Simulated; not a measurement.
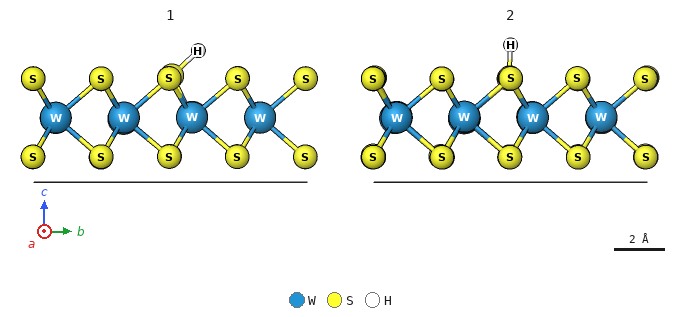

Two geometries of a slab of composition W16S32H, drawn at one scale. One is the start of a relaxation, the other its converged end. A ball-and-stick model of the cell of the calculation, outlined in the plane, without the vacuum (origin shifted), seen along the a axis.

These are results of DFT, PBEsol, PAW, plane waves, not measurements. Set-up: plane-wave cutoff 420 eV; k-point mesh 1 × 1 × 1; collinear spin; atoms relaxed in a fixed cell; force threshold 0.03 eV/Å; at most 80 steps.

Q: Which geometry has the lower energy?

A: Structure 1 is the relaxed one. The largest move relative to the layer's centre is that of the H atom, 1.13 Å at 78° to the normal (−c side). By element the largest moves are H 1.13 Å, S 0.17 Å, W 0.06 Å. The cell stays as it was. Near-neighbour distances that change, for instance: S–W 2.398 → 2.594 Å, H–S 1.351 → 1.461 Å, W–W 3.055 → 3.145 Å, S–W 2.316 → 2.395 Å. Among the angles between lasting bonds that change: W–S–H 134.1° → 178.2°, W–S–H 129.7° → 103.0°, W–S–H 128.1° → 103.0°. The energy falls by 0.859 eV per cell of the calculation in 12 geometry steps. Largest force component: 2 eV/Å at the start, 0.0054 eV/Å at the end. Cost: 23 s on 1 × NVIDIA GB300 Max-Q with 8 threads of Arm Neoverse-V2, peak memory 2.5 GiB.
